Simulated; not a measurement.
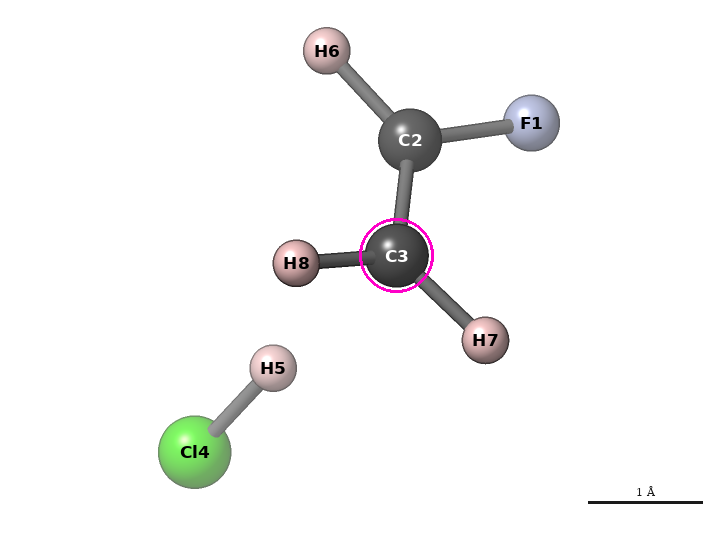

Orthographic view. Distant atoms are faded towards the background colour. The computed structure is the end point of a PBE0-D4/def2-TZVP optimisation. No frequency run is at hand to confirm it as a minimum.

Q: Which atoms are bonded to the circled atom?

A: The circled atom is C3; it is bonded to C2, H7, H8.

Q: Which atom is farthest from the viewer?

A: Cl4, 1.7 Å behind the mean position.

Q: Of C2 and C3, which is nearer the viewer?

A: C3; the bond to C2 points away from the viewer, so it looks shorter than its 1.32 Å.

Q: Which atom is nearest the viewer?

A: H8, 1.5 Å in front of the mean position.

Run time: the PBE0-D4/def2-TZVP run behind this (8 atoms in its input) took 42 s of wall time on 2 threads of Arm Neoverse V2. The host was shared, and the program was a development build.
